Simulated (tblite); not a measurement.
## Run report: C$_{2}$H$_{14}$O$_{15}$Si$_{10}$, geometry relaxation

System: C$_{2}$H$_{14}$O$_{15}$Si$_{10}$.
Method: GFN2-xTB geometry optimisation, gas phase (tblite 0.8.0).

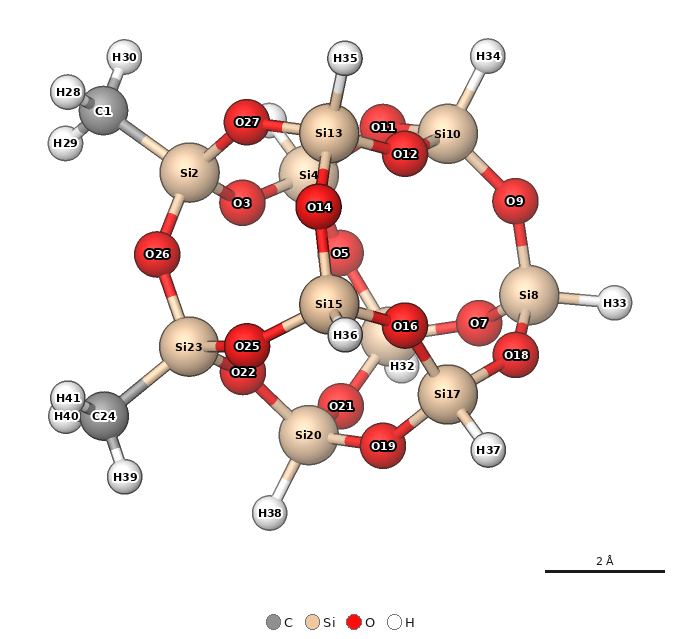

**Figure 1.** The structure as given in the input (ball-and-stick view, seen at a tilt; atoms are numbered from 1 in the order of the input). Bond lengths as drawn: C–H 1.09 to 1.10 Å, C–Si 1.86 to 1.87 Å, H–Si 1.47 to 1.49 Å and O–Si 1.63 to 1.67 Å.

**Key numbers**

| quantity | value |
| --- | --- |
| outcome | converged |
| total energy | −2489.6694 eV |
| HOMO | −11.33 eV |
| LUMO | −4.49 eV |
| point group | Cs |
| dipole moment | 1.78 D |
| hardware | 2 CPU threads, shared host |
| wall time | 5.3 s (CPU time 6 s) |
| peak memory | 0.19 GiB |

**Input file**
```
{"job": {"kind": "relax", "xc": "GFN2-xTB", "basis": "xTB"}, "charge": 0, "multiplicity": 1}
C      3.306700     2.920300    -0.041300
Si     1.980000     1.644700    -0.367800
O      0.861800     1.633600     0.844100
Si    -0.439100     2.429800     1.455500
O     -1.130700     1.525900     2.652000
Si    -1.933400     0.127900     2.951500
O     -3.285600    -0.018400     2.043700
Si    -3.866500    -0.172100     0.526200
O     -3.559700     1.145800    -0.395600
Si    -2.374700     2.130800    -0.951200
O     -1.526100     2.797600     0.284500
O     -1.401500     1.303400    -1.973900
Si     0.033500     1.320400    -2.761000
O      0.406000    -0.235000    -3.214200
Si     0.205300    -1.724200    -2.521800
O     -1.229900    -1.748400    -1.723100
Si    -2.111800    -2.503700    -0.580800
O     -3.410500    -1.587600    -0.177500
O     -1.207100    -2.867700     0.742700
Si    -0.176600    -2.195400     1.834200
O     -0.978900    -1.199600     2.868600
O      1.024600    -1.374700     1.084000
Si     2.159800    -1.443700    -0.107100
C      3.601800    -2.511200     0.393000
O      1.455100    -2.046200    -1.488700
O      2.649400     0.115100    -0.406000
O      1.232200     1.937600    -1.809200
H      4.058900     2.906400    -0.827600
H      3.802600     2.734400     0.913000
H      2.871100     3.927100    -0.001500
H      0.045100     3.691000     2.057000
H     -2.383800     0.216800     4.359800
H     -5.342200    -0.246700     0.653000
H     -3.002500     3.230500    -1.707200
H     -0.079800     2.159500    -3.981900
H      0.194500    -2.754800    -3.588000
H     -2.612800    -3.775400    -1.154200
H      0.433300    -3.287000     2.614200
H      3.288900    -3.538800     0.592000
H      4.069000    -2.112100     1.303900
H      4.363900    -2.534400    -0.390300
```

The first line tells a small driver script what to run in tblite; the rest is the geometry in Å.

Launch command:
```bash
OMP_NUM_THREADS=2 python <driver script> task.json out
```

**Output**
```
step      E/eV     max force
  0   -2488.91556    1.865
  1   -2489.12448    0.755
  2   -2489.35555    0.877
  3   -2489.45143    0.892
  4   -2489.51099    0.582
  5   -2489.53288    0.187
  6   -2489.54892    0.259
  7   -2489.56384    0.370
  8   -2489.57570    0.284
  9   -2489.58271    0.161
 10   -2489.58785    0.153
 11   -2489.59258    0.118
 12   -2489.59685    0.115
 13   -2489.60039    0.101
 14   -2489.60294    0.089
 15   -2489.60399    0.084
 16   -2489.60613    0.081
 17   -2489.60701    0.078
 18   -2489.60889    0.073
 19   -2489.61067    0.088
 20   -2489.61318    0.127
 21   -2489.61573    0.113
 22   -2489.61854    0.098
 23   -2489.62165    0.112
 24   -2489.62523    0.143
 25   -2489.62900    0.161
 26   -2489.63278    0.111
 27   -2489.63635    0.116
 28   -2489.63964    0.112
 29   -2489.64275    0.118
 30   -2489.64548    0.090
 31   -2489.64768    0.075
 32   -2489.64935    0.081
 33   -2489.65056    0.075
 34   -2489.65146    0.063
 35   -2489.65221    0.046
 36   -2489.65299    0.046
 37   -2489.65385    0.051
 38   -2489.65473    0.062
 39   -2489.65561    0.080
 40   -2489.65653    0.077
 41   -2489.65752    0.069
 42   -2489.65843    0.056
 43   -2489.65924    0.048
 44   -2489.66012    0.054
 45   -2489.66133    0.097
 46   -2489.66284    0.111
 47   -2489.66439    0.078
 48   -2489.66549    0.066
 49   -2489.66624    0.069
 50   -2489.66697    0.083
 51   -2489.66787    0.069
 52   -2489.66842    0.030
 53   -2489.66870    0.022
 54   -2489.66888    0.040
 55   -2489.66907    0.041
 56   -2489.66924    0.022
 57   -2489.66936    0.019
```

**Trajectory as extended XYZ (Å, eV, eV/Å), 2 of the 24 frames kept, from step=0 to step=57**
```
41
Properties=species:S:1:pos:R:3:forces:R:3 step=0 energy=-2488.91556
C     3.3067    2.9203   -0.0413    0.1820   0.4560   0.0400
Si    1.9800    1.6447   -0.3678   -0.8490  -1.4700  -0.1150
O     0.8618    1.6336    0.8441   -0.2810   0.5460  -0.1630
Si   -0.4391    2.4298    1.4555    0.1560  -0.6270   0.0150
O    -1.1307    1.5259    2.6520    0.1340  -0.0530  -0.7400
Si   -1.9334    0.1279    2.9515    0.0890   0.0720   0.1860
O    -3.2856   -0.0184    2.0437    0.3720   0.0000  -0.2810
Si   -3.8665   -0.1721    0.5262   -0.2010  -0.2270  -0.1180
O    -3.5597    1.1458   -0.3956    0.5440  -0.0800   0.0700
Si   -2.3747    2.1308   -0.9512    0.1740  -0.3050   0.0740
O    -1.5261    2.7976    0.2845    0.1010  -0.3750  -0.0360
O    -1.4015    1.3034   -1.9739    0.2190   0.4390   0.0560
Si    0.0335    1.3204   -2.7610    0.2480  -0.5800   0.2870
O     0.4060   -0.2350   -3.2142   -0.5650   0.1850   0.6950
Si    0.2053   -1.7242   -2.5218    0.1920   0.4760   0.4720
O    -1.2299   -1.7484   -1.7231    0.4140  -0.2970  -0.0610
Si   -2.1118   -2.5037   -0.5808    0.0570   0.1540   0.1570
O    -3.4105   -1.5876   -0.1775    0.4910   0.3500   0.1410
O    -1.2071   -2.8677    0.7427    0.0670   0.4300  -0.0810
Si   -0.1766   -2.1954    1.8342   -0.0870   0.4220  -0.3210
O    -0.9789   -1.1996    2.8686    0.1010   0.0140  -0.6200
O     1.0246   -1.3747    1.0840   -0.0950  -0.4670  -0.0540
Si    2.1598   -1.4437   -0.1071   -1.3060   1.1190  -0.7220
C     3.6018   -2.5112    0.3930    0.6270  -0.2200   0.2110
O     1.4551   -2.0462   -1.4887   -0.3500   0.3840   0.0380
O     2.6494    0.1151   -0.4060   -0.6500   0.1110   0.3470
O     1.2322    1.9376   -1.8092   -0.3520  -0.3330  -0.0310
H     4.0589    2.9064   -0.8276   -0.0470   0.0650   0.1450
H     3.8026    2.7344    0.9130   -0.0970   0.0330  -0.2310
H     2.8711    3.9271   -0.0015    0.1930  -0.3640  -0.0300
H     0.0451    3.6910    2.0570   -0.3830  -0.4770  -0.2080
H    -2.3838    0.2168    4.3598    0.1990  -0.0430  -0.6420
H    -5.3422   -0.2467    0.6530    0.7010   0.0410  -0.0670
H    -3.0025    3.2305   -1.7072    0.1570  -0.3750   0.4180
H    -0.0798    2.1595   -3.9819    0.1900  -0.4650   0.6360
H     0.1945   -2.7548   -3.5880    0.1250   0.5560   0.5160
H    -2.6128   -3.7754   -1.1542    0.1570   0.5400   0.4070
H     0.4333   -3.2870    2.6142   -0.3900   0.3470  -0.2120
H     3.2889   -3.5388    0.5920    0.0820   0.2690  -0.0430
H     4.0690   -2.1121    1.3039   -0.1640  -0.2140  -0.3640
H     4.3639   -2.5344   -0.3903   -0.1570  -0.0360   0.2330
41
Properties=species:S:1:pos:R:3:forces:R:3 step=57 energy=-2489.66936
C     3.3442    2.8786   -0.1618    0.0050  -0.0020   0.0000
Si    1.9382    1.6255   -0.2703    0.0030   0.0050  -0.0070
O     0.8930    1.8244    0.9530    0.0010  -0.0050  -0.0020
Si   -0.4778    2.4621    1.5015    0.0010   0.0030  -0.0010
O    -1.1405    1.4820    2.5950    0.0030   0.0040   0.0130
Si   -1.9559    0.1222    2.8861   -0.0080  -0.0020  -0.0070
O    -3.2389   -0.0268    1.9173   -0.0190  -0.0010   0.0020
Si   -3.7775   -0.1785    0.4036    0.0050  -0.0010  -0.0040
O    -3.4059    1.1044   -0.4995   -0.0010   0.0010   0.0050
Si   -2.3808    2.2710   -0.9288   -0.0060  -0.0040  -0.0010
O    -1.5105    2.8195    0.3136   -0.0050   0.0060  -0.0030
O    -1.4438    1.7679   -2.1396    0.0080   0.0080   0.0040
Si    0.0154    1.3501   -2.6818   -0.0030  -0.0030  -0.0060
O     0.0747   -0.2334   -2.9721   -0.0010   0.0000  -0.0100
Si    0.1886   -1.7473   -2.4329   -0.0070   0.0030  -0.0090
O    -1.2202   -2.2329   -1.8183    0.0070  -0.0060   0.0060
Si   -2.1071   -2.6389   -0.5354   -0.0060   0.0030   0.0000
O    -3.2596   -1.5405   -0.2867    0.0010   0.0000   0.0050
O    -1.1925   -2.8837    0.7707   -0.0040  -0.0050  -0.0030
Si   -0.2162   -2.2296    1.8773   -0.0010  -0.0040   0.0000
O    -0.9934   -1.1686    2.8077    0.0040  -0.0020   0.0130
O     1.0798   -1.5379    1.2224    0.0000   0.0050   0.0000
Si    2.1081   -1.4211   -0.0253    0.0040  -0.0030  -0.0050
C     3.6430   -2.4777    0.2678    0.0080   0.0000   0.0010
O     1.4046   -1.9389   -1.3909    0.0030  -0.0050  -0.0130
O     2.5546    0.1302   -0.1674    0.0010   0.0030   0.0100
O     1.1936    1.8389   -1.6945    0.0020   0.0000  -0.0100
H     4.0379    2.7700   -0.9883    0.0030  -0.0080   0.0000
H     3.9046    2.7598    0.7587   -0.0010  -0.0070   0.0040
H     2.9582    3.8922   -0.1855   -0.0060  -0.0070   0.0000
H    -0.2111    3.7146    2.1776   -0.0060   0.0040   0.0070
H    -2.4633    0.2025    4.2367    0.0060   0.0010   0.0060
H    -5.2198   -0.2519    0.4825    0.0140   0.0000   0.0020
H    -3.1681    3.3919   -1.3949   -0.0030  -0.0040  -0.0010
H     0.2386    2.0247   -3.9418    0.0040  -0.0010   0.0000
H     0.4972   -2.5842   -3.5716    0.0030   0.0000  -0.0010
H    -2.7615   -3.8996   -0.8113   -0.0010   0.0060  -0.0010
H     0.1821   -3.3218    2.7408   -0.0060  -0.0020   0.0070
H     3.3719   -3.5187    0.4070   -0.0080   0.0010  -0.0010
H     4.1784   -2.1547    1.1535   -0.0010   0.0110   0.0060
H     4.3280   -2.4244   -0.5711    0.0040   0.0090  -0.0040
```

Hardware: 2 threads of Intel Xeon 6975P-C. The machine was shared with other jobs.
